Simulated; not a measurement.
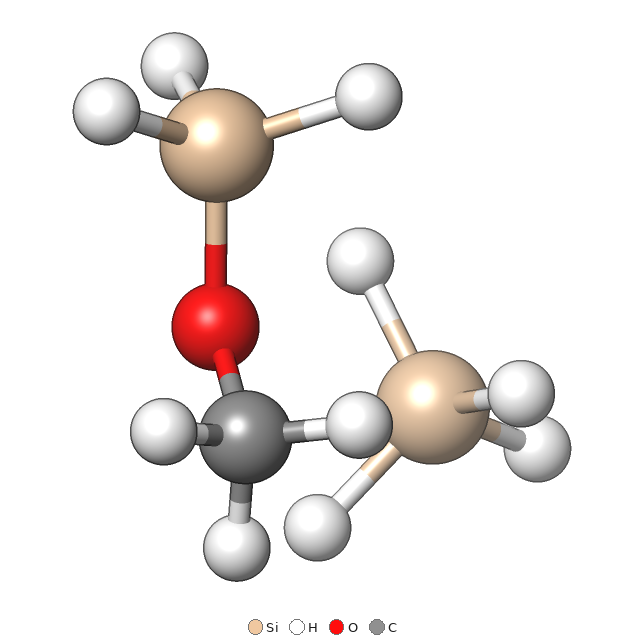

The picture shows a molecular structure as a ball-and-stick model.

Computed geometry: PBE0-D4/def2-TZVP optimisation.

### What is the molecular formula?

CH₁₀OSi₂, 14 atoms: 1 carbon, 10 hydrogen, 1 oxygen and 2 silicon. Judged by distances it falls into 2 fragments: CH6OSi, SiH4.

### Give the symmetry (Schoenflies symbol).

C1.

The PBE0-D4/def2-TZVP run behind this (14 atoms in its input) took 2.5 min of wall time on 8 threads of Arm Neoverse V1. The host was shared, and the program was a development build.
